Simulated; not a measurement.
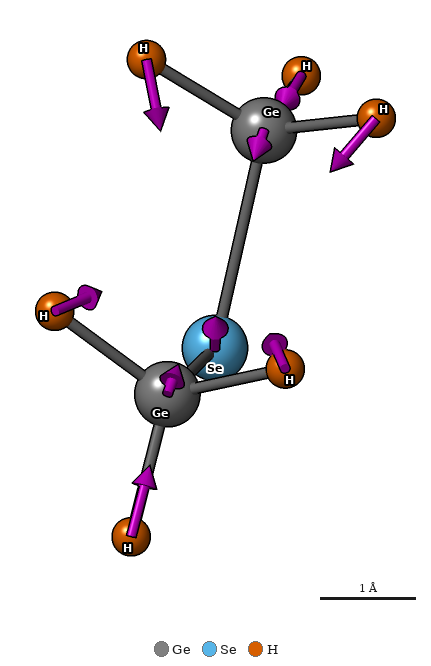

This is a relaxation of Ge2H6Se. The starting structure is drawn; purple arrows show the displacements, 30 times their true length. The two geometries are superimposed by the best rigid fit.

A ball-and-stick model, seen from a free direction.

The start comes from PBE-D4/def2-SVP.

Level of theory: RKS PBE0-D4/def2-TZVP.

The input:
```yaml
crystal:
  periodic: [false, false, false]
  atoms:
    - {symbol: Ge, position_ang: [0.634543, 0.383678, -1.596447]}
    - {symbol: Se, position_ang: [1.486409, -0.599963, 0.393782]}
    - {symbol: Ge, position_ang: [-0.548795, -0.421091, 1.610389]}
    - {symbol: H, position_ang: [-0.537080, -0.464653, -2.159968]}
    - {symbol: H, position_ang: [1.818647, 0.402772, -2.593735]}
    - {symbol: H, position_ang: [0.137330, 1.826853, -1.313943]}
    - {symbol: H, position_ang: [-1.672564, -1.225284, 0.903103]}
    - {symbol: H, position_ang: [-0.975331, 1.066653, 1.730198]}
    - {symbol: H, position_ang: [-0.254659, -1.015464, 3.009420]}
basis:
  gaussian: {orbitals: def2-TZVP}
hamiltonian: {xc: pbe0, dispersion: d4}
relax: {f_tol: 0.005, max_steps: 150}
```

Question: What happened in the run?

Answer: The largest moves after the best rigid fit, 0.027 Å, are those of H4, H5 and H9. Largest moves by element: H 0.027 Å, Se 0.020 Å, Ge 0.014 Å. Some distances before and after: Ge1–Se2 2.378 → 2.354 Å, Ge1–H4 1.552 → 1.537 Å, Ge1–H5 1.548 → 1.534 Å. The energy falls by 0.44 kcal/mol in 3 geometry steps. The largest force component goes from 0.38 to 0.0022 eV/Å.

Run time: a run of the PBE0-D4/def2-TZVP relaxation behind this (9 atoms in its input) took 17 s of wall time on 4 threads of Arm Neoverse V2. The command was `dft run in.yaml --threads 4 --pin off --events-out ev --progress --plain --max-ram 10444MiB`. The host was shared, so the time is rough. The program was a development build.
